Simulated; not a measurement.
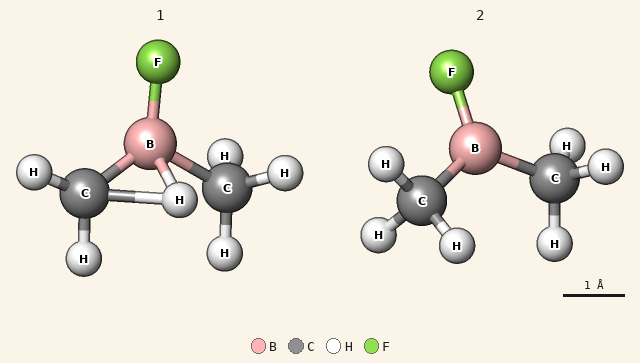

Two geometries of C2H6BF (started from a transition state, displaced along its imaginary mode), drawn at one scale. One is the start of a relaxation, the other its converged end. The picture is a ball-and-stick view, seen at a tilt.

Level of theory: RKS PBE0-D4/def2-TZVP. (force threshold 0.005 eV/Å; at most 200 steps)

Question: Which of the two is the end point?

Answer: Structure 2 is the relaxed one. The atom that moves furthest after the best rigid fit is an H atom (1.18 Å). By element the largest moves are H 1.18 Å, F 0.71 Å, C 0.39 Å, B 0.18 Å. Among the contacts that change: B–H 1.314 → 2.226 Å, C–H 1.582 → 1.092 Å, B–C 1.472 → 1.563 Å, B–C 1.626 → 1.563 Å. Bond angles that change, for instance: B–C–H 98.7° → 113.0°, B–C–H 126.8° → 113.0°, B–C–H 119.3° → 107.9°. Among other motions, groups turn about B–C by about 30°. Over 31 accepted moves (38 points after the start) the energy falls by 262.1 kJ/mol. The largest force component goes from 1.6 to 0.0043 eV/Å. The line search rejected the trial steps at points 16, 17, 20, 23, 24, 27, 33 of the run, counted from 0. The forces were under the threshold at step 14 (counted from 0), but the run went on from there.

Cost: a run of the PBE0-D4/def2-TZVP calculation behind this (10 atoms in its input) took 61 s on 4 threads of Arm Neoverse V1. Launch command: `dft run in.yaml --threads 4 --pin off --events-out ev --progress --plain --max-ram 9574MiB`. The host was shared, so the time is rough. The program was a development build.
